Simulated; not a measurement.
# Co(0001) / 2 layers hBN / Co(0001): current against voltage, part 2 of 3

How does Co(0001) / 2 layers hBN / Co(0001) conduct as the bias rises, and where does the voltage fall?

unnamed code; plane-wave DFT, PBE+D3(BJ), PAW files, collinear spin; relaxation of a short slab with its lowest layers held; PAW set soft_1 (the session's first sound run).

So far. Step 2 (Relaxing the junction's middle): The largest force component on a free atom ends at 0.030 eV/Å, under the tolerance of 0.03, after 6 steps.

## 3. The bias sweep

This step: plane-wave DFT, PBE, PAW files, collinear spin; density and current solved under bias between two reservoirs (Landauer), middle relaxed in a short slab, bulk layers laid on; PAW set soft_1.

System of this step: Co(0001) / 2 layers hBN / Co(0001). The cell holds 29 atoms: 25 Co, 2 N and 2 B. Cell: a = 2.505 Å, b = 2.505 Å, c = 67.986 Å, α = 90.0°, β = 90.0°, γ = 120.0°. It derives from BN and Co. Regions: left lead, 13 atoms (13 Co); barrier, 4 atoms (2 N and 2 B); right lead, 12 atoms (12 Co). Vacuum lies along c.

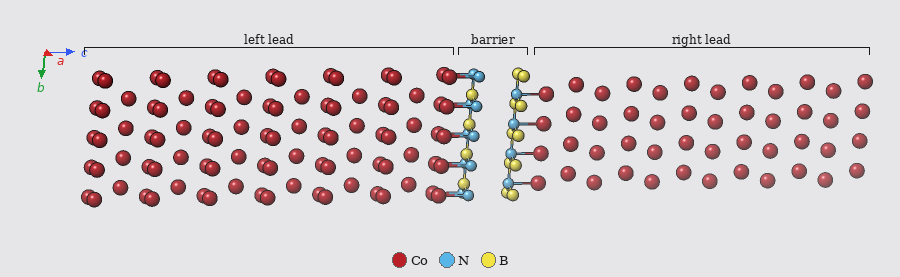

The cell of this step (cobalt red, nitrogen blue, boron yellow). Bonds to atoms that aren't drawn are left out. 1×4×1 cells are drawn. Some periodic images of atoms are drawn too.

Input file input.yaml:

```yaml
crystal:
  lattice:
    - [2.5054, 0.0, 0.0]
    - [-1.2527, 2.1697400466, 0.0]
    - [0.0, 0.0, 67.9864069659]
  atoms:
    - { symbol: Co, position: [0.0, 0.0, 0.1029617583], spin: 2.0 }
    - { symbol: Co, position: [0.3333333333, 0.6666666667, 0.1330361524], spin: 2.0 }
    - { symbol: Co, position: [0.0, 0.0, 0.1631105466], spin: 2.0 }
    - { symbol: Co, position: [0.3333333333, 0.6666666667, 0.1931849407], spin: 2.0 }
    - { symbol: Co, position: [0.0, 0.0, 0.2232593349], spin: 2.0 }
    - { symbol: Co, position: [0.3333333333, 0.6666666667, 0.253333729], spin: 2.0 }
    - { symbol: Co, position: [0.0, 0.0, 0.2834081232], spin: 2.0 }
    - { symbol: Co, position: [0.3333333333, 0.6666666667, 0.3134825173], spin: 2.0 }
    - { symbol: Co, position: [0.0, 0.0, 0.3435569115], spin: 2.0 }
    - { symbol: Co, position: [0.3333333333, 0.6666666667, 0.3736313056], spin: 2.0 }
    - { symbol: Co, position: [0.0, 0.0, 0.4037056998], spin: 2.0 }
    - { symbol: Co, position: [0.3333333333, 0.6666666667, 0.4331188869], spin: 2.0 }
    - { symbol: Co, position: [0.0, 0.0, 0.4614085248], spin: 2.0 }
    - { symbol: "N", position: [0.0, 0.0, 0.4924289805] }
    - { symbol: B, position: [0.3333333333, 0.6666666667, 0.4906462094] }
    - { symbol: "N", position: [0.3333333333, 0.6666666667, 0.5369569575] }
    - { symbol: B, position: [0.0, 0.0, 0.5387334183] }
    - { symbol: Co, position: [0.3333333333, 0.6666666667, 0.5680035333], spin: 2.0 }
    - { symbol: Co, position: [0.6666666667, 0.3333333333, 0.5962943002], spin: 2.0 }
    - { symbol: Co, position: [0.3333333333, 0.6666666667, 0.6263686944], spin: 2.0 }
    - { symbol: Co, position: [0.6666666667, 0.3333333333, 0.6564430885], spin: 2.0 }
    - { symbol: Co, position: [0.3333333333, 0.6666666667, 0.6865174827], spin: 2.0 }
    - { symbol: Co, position: [0.6666666667, 0.3333333333, 0.7165918768], spin: 2.0 }
    - { symbol: Co, position: [0.3333333333, 0.6666666667, 0.746666271], spin: 2.0 }
    - { symbol: Co, position: [0.6666666667, 0.3333333333, 0.7767406651], spin: 2.0 }
    - { symbol: Co, position: [0.3333333333, 0.6666666667, 0.8068150593], spin: 2.0 }
    - { symbol: Co, position: [0.6666666667, 0.3333333333, 0.8368894534], spin: 2.0 }
    - { symbol: Co, position: [0.3333333333, 0.6666666667, 0.8669638476], spin: 2.0 }
    - { symbol: Co, position: [0.6666666667, 0.3333333333, 0.8970382417], spin: 2.0 }
magnetization:
  spin_polarized: true
kpoints:
  mp_grid: { grid: [9, 9, 1] }
hamiltonian:
  xc: pbe
  pseudopotentials: { kind: paw, paw: { folder: soft_1 } }
scf:
  occupations: { method: fermi_dirac, width: 0.1 }
  max_iter: 80
output:
  current_voltage:
    leads: [[4, 6], [23, 25]]
    bias: [0.25, 0.5, 1.0]
    kmesh: [24, 24]
    de: 0.036
    electrode_ends: [12, 17]
  write_potential: true
  write_density: true
  volumetric_format: npy
  elf: true
```

On the command line:

```bash
dft run input.yaml --threads 4 --pin off --max-ram 15360MiB --backend cpu --events-out ev --progress --plain --runs-dir out
```

Numbers of over 12 decimals in the logs are rounded to 6 here.

Output:

```text
[...]
Crystal: 29 atoms, lattice volume = 369.579 Å³
Basis set: ecut = 420 eV, 7169 PW (Γ)
Bands: 295, of which v1, the nominal top of the filled ones, is band 221 counted from 1 (220 counted from 0)
Symmetry: 6 space group operations
[...]
k-points: 12 of 81 (time reversal used)
[...]
Starting moments: Σ|m| = 50 μB on 25 of 29 sites
[...]
SCF iter   1: F=—  HF=-129229.711131 eV  |F-HF|=—  |Δ(HF+E_count)|=         —  Δρ=5.68e-2 (↑4.11e-2 ↓5.68e-2)  dr2=5.82e1  dr2_m=1.03e0  M=43.953 μB ∫|m|=45.856 μB  β_m=0.30  ethr=3.10e-3  ⟨swp⟩=6.6  Hψ=28095  notcnv=0  defer=465
[...]
SCF iter  17: F=-129236.255703 eV  HF=-129236.255704 eV  |F-HF|=4.27e-8  |Δ(HF+E_count)|=   1.47e-8  Δρ=1.73e-6 (↑9.31e-7 ↓1.73e-6)  dr2=4.82e-8  dr2_m=9.23e-10  M=39.495 μB ∫|m|=43.938 μB  ethr=2.27e-11  ⟨swp⟩=11.5  Hψ=35142  notcnv=0
SCF 1 converged in 17 iterations: F = -129236.255703 eV  dr2 = 4.82e-8
[...]
bias +0 V, iteration  1: dr2 9.32e-2 eV, mean Fermi level 13.6409 eV
bias +0 V, iteration  2: dr2 4.05e-2 eV, mean Fermi level 13.6426 eV
bias +0 V, iteration  3: dr2 1.74e-3 eV, mean Fermi level 13.6391 eV
bias +0 V, iteration  4: dr2 1.48e-3 eV, mean Fermi level 13.6448 eV
bias +0 V, iteration  5: dr2 6.62e-4 eV, mean Fermi level 13.6418 eV
bias +0 V, iteration  6: dr2 1.13e-4 eV, mean Fermi level 13.6425 eV
bias +0 V, iteration  7: dr2 2.70e-5 eV, mean Fermi level 13.6420 eV
bias +0 V, iteration  8: dr2 1.31e-5 eV, mean Fermi level 13.6424 eV
bias +0 V, iteration  9: dr2 4.75e-6 eV, mean Fermi level 13.6425 eV
bias +0 V, iteration 10: dr2 1.21e-6 eV, mean Fermi level 13.6425 eV
bias +0 V, iteration 11: dr2 1.12e-6 eV, mean Fermi level 13.6425 eV
bias +0 V, iteration 12: dr2 6.08e-7 eV, mean Fermi level 13.6426 eV
bias +0 V, iteration 13: dr2 1.24e-7 eV, mean Fermi level 13.6425 eV
bias +0 V, iteration 14: dr2 1.05e-8 eV, mean Fermi level 13.6425 eV
bias +0.25 V, iteration  1: dr2 3.18e2 eV, mean Fermi level 13.6364 eV
bias +0.25 V, iteration  2: dr2 1.20e2 eV, mean Fermi level 13.6406 eV
bias +0.25 V, iteration  3: dr2 1.67e-1 eV, mean Fermi level 13.6378 eV
bias +0.25 V, iteration  4: dr2 2.47e-2 eV, mean Fermi level 13.6385 eV
bias +0.25 V, iteration  5: dr2 7.71e-2 eV, mean Fermi level 13.6399 eV
bias +0.25 V, iteration  6: dr2 7.32e-3 eV, mean Fermi level 13.6387 eV
bias +0.25 V, iteration  7: dr2 1.06e-2 eV, mean Fermi level 13.6394 eV
bias +0.25 V, iteration  8: dr2 7.13e-3 eV, mean Fermi level 13.6386 eV
bias +0.25 V, iteration  9: dr2 4.28e-4 eV, mean Fermi level 13.6391 eV
bias +0.25 V, iteration 10: dr2 6.08e-4 eV, mean Fermi level 13.6388 eV
bias +0.25 V, iteration 11: dr2 2.12e-4 eV, mean Fermi level 13.6389 eV
bias +0.25 V, iteration 12: dr2 5.53e-5 eV, mean Fermi level 13.6388 eV
bias +0.25 V, iteration 13: dr2 6.27e-6 eV, mean Fermi level 13.6388 eV
bias +0.25 V, iteration 14: dr2 3.01e-6 eV, mean Fermi level 13.6388 eV
bias +0.25 V, iteration 15: dr2 1.99e-6 eV, mean Fermi level 13.6388 eV
bias +0.25 V, iteration 16: dr2 7.70e-7 eV, mean Fermi level 13.6388 eV
bias +0.25 V, iteration 17: dr2 9.84e-8 eV, mean Fermi level 13.6388 eV
bias +0.5 V, iteration  1: dr2 1.27e-4 eV, mean Fermi level 13.6352 eV
bias +0.5 V, iteration  2: dr2 1.16e-5 eV, mean Fermi level 13.6351 eV
bias +0.5 V, iteration  3: dr2 1.40e-5 eV, mean Fermi level 13.6351 eV
bias +0.5 V, iteration  4: dr2 1.47e-5 eV, mean Fermi level 13.6350 eV
bias +0.5 V, iteration  5: dr2 8.01e-6 eV, mean Fermi level 13.6351 eV
bias +0.5 V, iteration  6: dr2 4.83e-7 eV, mean Fermi level 13.6351 eV
bias +0.5 V, iteration  7: dr2 2.99e-7 eV, mean Fermi level 13.6351 eV
bias +0.5 V, iteration  8: dr2 9.53e-8 eV, mean Fermi level 13.6351 eV
bias +1 V, iteration  1: dr2 3.95e-4 eV, mean Fermi level 13.6276 eV
bias +1 V, iteration  2: dr2 3.22e-4 eV, mean Fermi level 13.6274 eV
bias +1 V, iteration  3: dr2 1.43e-4 eV, mean Fermi level 13.6276 eV
bias +1 V, iteration  4: dr2 3.37e-5 eV, mean Fermi level 13.6274 eV
bias +1 V, iteration  5: dr2 2.39e-5 eV, mean Fermi level 13.6275 eV
bias +1 V, iteration  6: dr2 1.82e-5 eV, mean Fermi level 13.6276 eV
bias +1 V, iteration  7: dr2 3.81e-6 eV, mean Fermi level 13.6275 eV
bias +1 V, iteration  8: dr2 1.36e-6 eV, mean Fermi level 13.6276 eV
bias +1 V, iteration  9: dr2 3.02e-7 eV, mean Fermi level 13.6276 eV
bias +1 V, iteration 10: dr2 6.16e-8 eV, mean Fermi level 13.6276 eV
transmission: 480 of 4758 steps passed
transmission: 956 of 4758 steps passed
[...]
transmission: 4758 of 4758 steps passed
[...]
SCF converged after 17 iterations
Magnetization: 39.4949 μB (240.2475 up, 200.7525 down)
Absolute magnetization: 43.9872 μB (∫|ρ↑−ρ↓|, with the PAW one-centre terms)
[...]
Per-site moments (μB) at R_I (Å): [(1.770656, 1.033141), (1.689194, 1.033141), (1.650466, 1.033141), (1.659094, 1.033141), (1.655051, 1.033141), (1.653149, 1.033141), (1.656525, 1.033141), (1.660576, 1.033141), (1.654643, 1.033141), (1.663816, 1.033141), (1.643781, 1.018059), (1.631855, 0.992701), (1.562801, 0.869950), (0.00709392, 0.598770), (-0.00941358, 0.598770), (0.00842221, 0.598755), (-0.00860761, 0.598755), (1.571311, 0.870682), (1.638794, 0.992726), (1.653545, 1.033141), (1.656631, 1.033141), (1.653515, 1.033141), (1.654004, 1.033141), (1.652329, 1.033141), (1.649536, 1.033141), (1.655064, 1.033141), (1.647784, 1.033141), (1.685373, 1.033141), (1.767739, 1.033141)]
Free energy (F): -129236.255703 eV
[...]
Internal energy: -129235.438928 eV  (E = F + TS)
E sigma→0 (E₀):  -129235.847316 eV
Entropy (-TS):   -0.816775 eV (-28.165 meV/atom)
Fermi energy:    13.638769 eV
[...]
--- Band table (eV; the first three rows and the last of 24) ---
  k-point 0 ↑: bands = [... 217 lower, 12.1013, 12.2020, 12.2020, 12.2505, 12.2546, 12.2546, 12.3456, 12.3456, ... 70 higher]
  k-point 1 ↑: bands = [... 217 lower, 11.9044, 11.9880, 12.0116, 12.0195, 12.0586, 12.1170, 12.1617, 12.1639, ... 70 higher]
  k-point 2 ↑: bands = [... 217 lower, 12.0309, 12.0404, 12.0628, 12.0907, 12.1224, 12.1952, 12.2132, 12.2408, ... 70 higher]
  k-point 11 ↓: bands = [... 217 lower, 14.5694, 14.5758, 14.5881, 14.5951, 14.5973, 14.5985, 14.6201, 14.6316, ... 70 higher]
--- Current–voltage curve ---
  leads      : [4, 6] from 7.00 to 27.45 and [23, 25] from 40.54 to 60.99 Å, reservoirs outside 20.01 and 47.97
  electrodes : end at 31.37 and 38.62 Å
  density    : 315 bands, filled at a thermal energy of 1.000e-1 eV; current at 300 K
  bias (V)   current (A)   every other point   every other energy   edges, levels   drop (V)   electrons moved   misfit (meV)   iterations
        +0      0.0000e0            0.0000e0             0.0000e0        0.0000e0     +0.000            0.00e0           18.1   14
     +0.25     1.7175e-7           1.7074e-7            1.7145e-7       8.9211e-9     +0.249           3.45e-3           17.7   17
      +0.5     3.2038e-7           3.2123e-7            3.2033e-7       1.6237e-9     +0.497           6.91e-3           17.3   8
        +1     5.9285e-7           6.0143e-7            5.9400e-7       2.2606e-8     +0.995           1.38e-2           17.7   10
  At 0 V the conductance is 7.2863e-7 S, 1.3404e13 S/m².
```

Run time: 63 min. Hardware: 4 threads of Arm Neoverse N1, shared host; peak memory 4.9 GiB; 4 h of CPU time.

Numbers from this step:

- free energy: -129236.2557 eV
- energy at zero smearing: -129235.8473 eV
- Fermi energy: 13.64 eV
- magnetization: 39.49 μB
- absolute magnetization: 43.99 μB
- conductance at 0 V: 1.34e13 S/m²
- conductance at 0 V per cell: 0.009404 G₀
- current at 0.25 V: 1.72e-7 A
- voltage drop at 0.25 V: 0.2485 V
- current at 0.5 V: 3.20e-7 A
- voltage drop at 0.5 V: 0.4973 V
- current at 1 V: 5.93e-7 A
- voltage drop at 1 V: 0.9953 V
- cell area: 5.436 Å²
- I/V at the lowest positive bias, per cell: 0.008867 G₀

Cell area 5.436 Å². Table of current through one cell by bias:

| bias (V) | I (μA) | current ampere up (μA) | current_ampere down (μA) |
| --- | --- | --- | --- |
| 0.000 | 0 | 0 | 0 |
| 0.250 | 0.172 | 0.130 | 0.0421 |
| 0.500 | 0.320 | 0.252 | 0.0683 |
| 1.000 | 0.593 | 0.494 | 0.0987 |

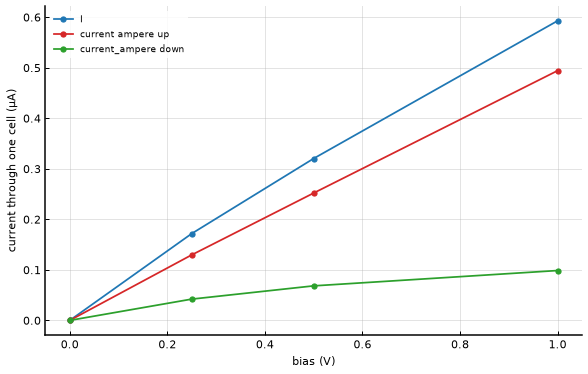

Current through one cell, plotted against bias.

Curves for up to five of the biases; the window between the two Fermi levels is ±V/2. Transmission per spin, zone mean, spin up against energy, zero at the mean Fermi level; read off at these points:

| energy (eV) | 0 V | 0.25 V | 0.5 V | 1 V |
| --- | --- | --- | --- | --- |
| -0.60 | - | - | - | 0.0102 |
| -0.50 | - | - | 0.0131 | 0.0156 |
| -0.40 | - | - | 0.0119 | 0.0155 |
| -0.32 | - | 0.0134 | 0.0131 | 0.0149 |
| -0.29 | - | 0.0135 | 0.0130 | 0.0167 |
| -0.20 | 0.0143 | 0.0137 | 0.0129 | 0.0129 |
| -0.11 | 0.0140 | 0.0137 | 0.0131 | 0.0127 |
| -0.07 | 0.0139 | 0.0135 | 0.0133 | 0.0122 |
| 0.00 | 0.0137 | 0.0134 | 0.0132 | 0.0120 |
| 0.20 | 0.0132 | 0.0131 | 0.0129 | 0.0123 |
| 0.40 | - | - | 0.0124 | 0.0120 |
| 0.60 | - | - | - | 0.0117 |

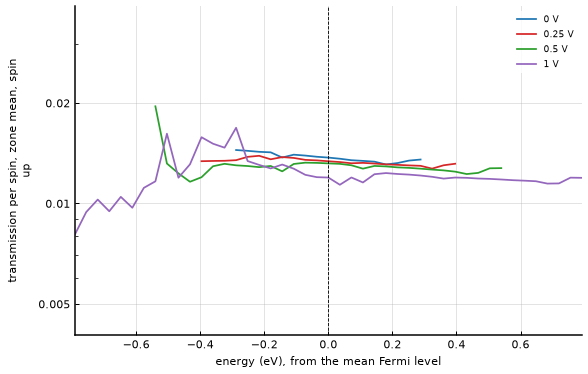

Transmission per spin, zone mean, spin up, plotted against energy.

Curves for up to five of the biases; the window between the two Fermi levels is ±V/2. Transmission per spin, zone mean, spin down against energy, zero at the mean Fermi level; read off at these points:

| energy (eV) | 0 V | 0.25 V | 0.5 V | 1 V |
| --- | --- | --- | --- | --- |
| -0.60 | - | - | - | 0.00158 |
| -0.40 | - | - | 0.00399 | 0.00235 |
| -0.36 | - | 0.00540 | 0.00559 | 0.00290 |
| -0.32 | - | 0.00545 | 0.00411 | 0.00311 |
| -0.20 | 0.00633 | 0.00418 | 0.00401 | 0.00238 |
| -0.11 | 0.00637 | 0.00427 | 0.00385 | 0.00304 |
| 0.00 | 0.00376 | 0.00448 | 0.00335 | 0.00171 |
| 0.04 | 0.00462 | 0.00537 | 0.00342 | 0.00181 |
| 0.14 | 0.00537 | 0.00328 | 0.00306 | 0.00182 |
| 0.20 | 0.00424 | 0.00366 | 0.00311 | 0.00177 |
| 0.29 | - | 0.00429 | 0.00358 | 0.0131 |
| 0.40 | - | - | 0.00464 | 0.00353 |
| 0.60 | - | - | - | 0.00684 |

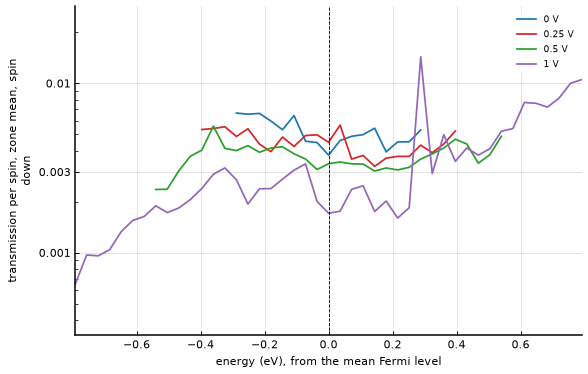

Transmission per spin, zone mean, spin down against energy.

Table of open channels of the leads at 0 V, zone mean by energy, zero at the Fermi level:

| energy (eV) | channels left up | channels_left down | channels right up | channels_right down |
| --- | --- | --- | --- | --- |
| -0.288 | 0.533 | 1.21 | 0.533 | 1.23 |
| -0.252 | 0.531 | 1.27 | 0.531 | 1.25 |
| -0.216 | 0.531 | 1.28 | 0.531 | 1.28 |
| -0.180 | 0.594 | 1.29 | 0.573 | 1.29 |
| -0.144 | 0.562 | 1.29 | 0.562 | 1.29 |
| -0.108 | 0.583 | 1.30 | 0.583 | 1.30 |
| -0.072 | 0.583 | 1.22 | 0.583 | 1.22 |
| -0.036 | 0.583 | 1.32 | 0.583 | 1.32 |
| 0.000 | 0.583 | 1.28 | 0.583 | 1.28 |
| 0.036 | 0.583 | 1.35 | 0.583 | 1.35 |
| 0.072 | 0.573 | 1.32 | 0.573 | 1.32 |
| 0.108 | 0.573 | 1.31 | 0.573 | 1.31 |
| 0.144 | 0.562 | 1.31 | 0.562 | 1.31 |
| 0.180 | 0.542 | 1.26 | 0.542 | 1.26 |
| 0.216 | 0.562 | 1.24 | 0.562 | 1.24 |
| 0.252 | 0.604 | 1.24 | 0.604 | 1.24 |
| 0.288 | 0.604 | 1.20 | 0.604 | 1.20 |

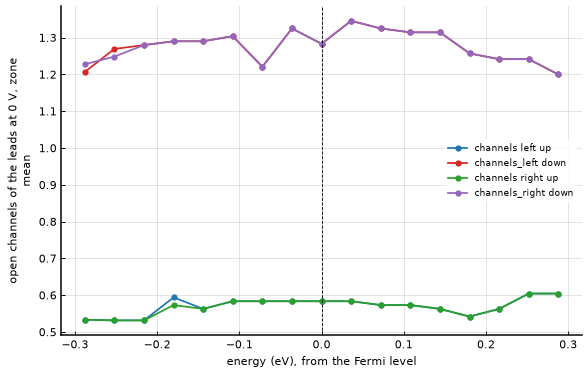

Open channels of the leads at 0 V, zone mean, plotted against energy.

Table of Hartree potential energy less that at 0 V, planar mean by z:

| z (Å) | 0.25 V (eV) | 0.5 V (eV) | 1 V (eV) |
| --- | --- | --- | --- |
| 0 | -0.0035 | -0.0072 | -0.0165 |
| 5 | 0.111 | 0.222 | 0.445 |
| 10 | 0.121 | 0.243 | 0.485 |
| 15 | 0.121 | 0.242 | 0.485 |
| 20 | 0.121 | 0.241 | 0.483 |
| 25 | 0.121 | 0.241 | 0.483 |
| 30 | 0.119 | 0.239 | 0.478 |
| 35 | -0.00539 | -0.00916 | -0.0113 |
| 40 | -0.127 | -0.254 | -0.508 |
| 45 | -0.128 | -0.256 | -0.513 |
| 50 | -0.128 | -0.255 | -0.511 |
| 55 | -0.129 | -0.257 | -0.515 |
| 60 | -0.129 | -0.257 | -0.513 |
| 65 | -0.0737 | -0.148 | -0.301 |

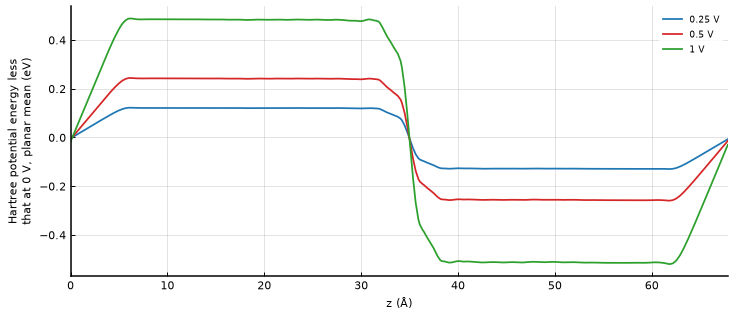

Hartree potential energy less that at 0 V, planar mean, plotted against z.

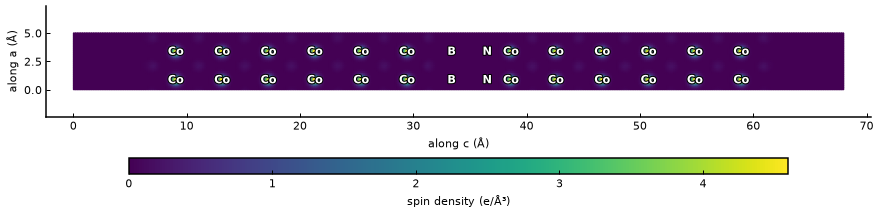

Spin density in the ca plane at fractional y = 0.667, with atoms of Co and B and N within 0.2 Å of it.

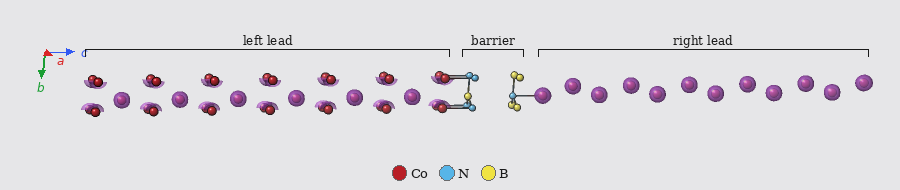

Surface of spin density = 0.48 e/Å³, which holds about 70 % of the integral of its size. Bonds to atoms that aren't drawn are left out.

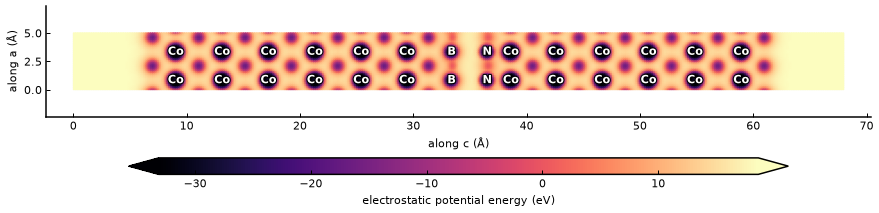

Electrostatic potential energy in the ca plane at fractional y = 0.667, with atoms of Co and B and N within 0.2 Å of it. With pseudopotentials it is smooth inside the atoms' cores, unlike the true potential.

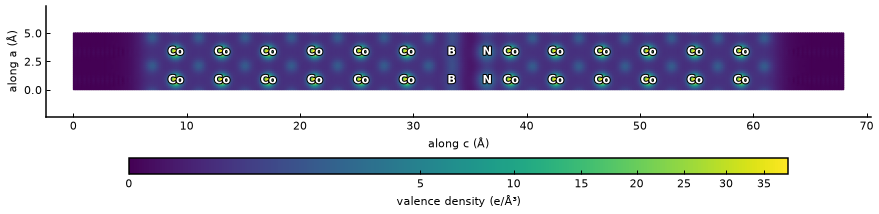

Valence density in the ca plane at fractional y = 0.667, with atoms of Co and B and N within 0.2 Å of it. It is the smooth field of the valence electrons, not physical close to the nuclei. The colour scale is stretched toward low values.

The biased cycles converged, and the potential of a lead differs from one period to the next by at most 18 meV, within some hundredths of an eV as wanted.

By hand: at 1 V the transmission averages 0.00790 per spin between −V/2 and V/2, so I ≈ G0 T V = 7.748×10⁻⁵ S × 0.00790 × 1 V = 6.1e-7 A, against 5.9e-7 A from the program's sum.

## 4. Slope of the curve

This step: plane-wave DFT, PBE, PAW files, collinear spin; density and current solved under bias between two reservoirs (Landauer), differences of the sweep; PAW set soft_1.

Table of dI/dV by differences by bias:

| bias (V) | dI/dV by differences (G0 a cell) |
| --- | --- |
| 0.125 | 0.00887 |
| 0.375 | 0.00767 |
| 0.750 | 0.00703 |

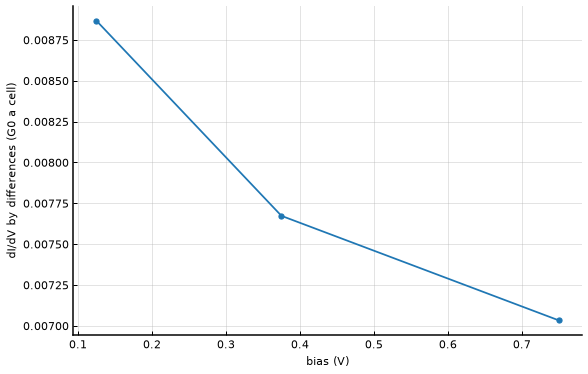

dI/dV by differences, plotted against bias.

(Continued in part 3 of 3.)

[Logs are printed without paths, hosts, clocks, repeated set-up lines and the standing remarks that a program may print on its own settings, such as how far it seeks lower states.]

[Hosts, paths, dates, database ids (printed as entryN), source tags and the programs' standing remarks are cut or masked in the printed files.]
